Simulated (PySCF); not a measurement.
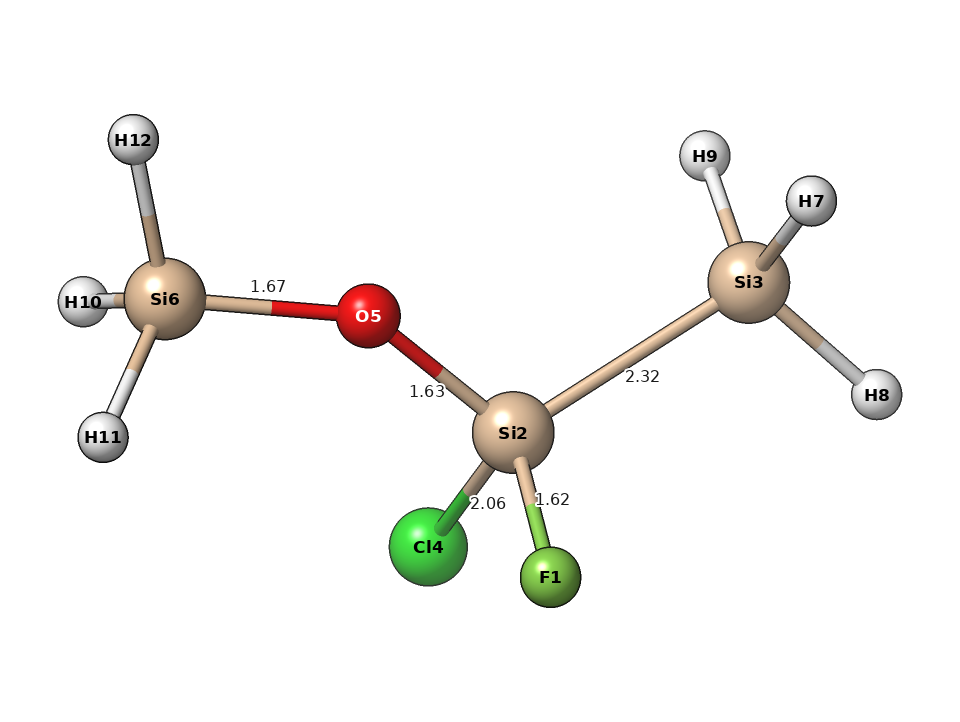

Bond lengths are marked in Å; every bond is drawn as one stick. Computed geometry: PBE0-D3(BJ)/def2-SVP optimisation. No frequency run is at hand to confirm it as a minimum.

Question: Which of the marked bonds are single, double, triple or aromatic?

Answer: F1–Si2 single; Si2–Si3 single; Si2–Cl4 single; Si2–O5 single; O5–Si6 single.

Question: Give the structure as SMILES.

Answer: F[Si@@]([SiH3])(Cl)O[SiH3]

Timing: the PBE0-D3(BJ)/def2-SVP geometry optimisation behind this (12 atoms in its input) took 1.9 min (wall time) on one thread (processor not recorded).
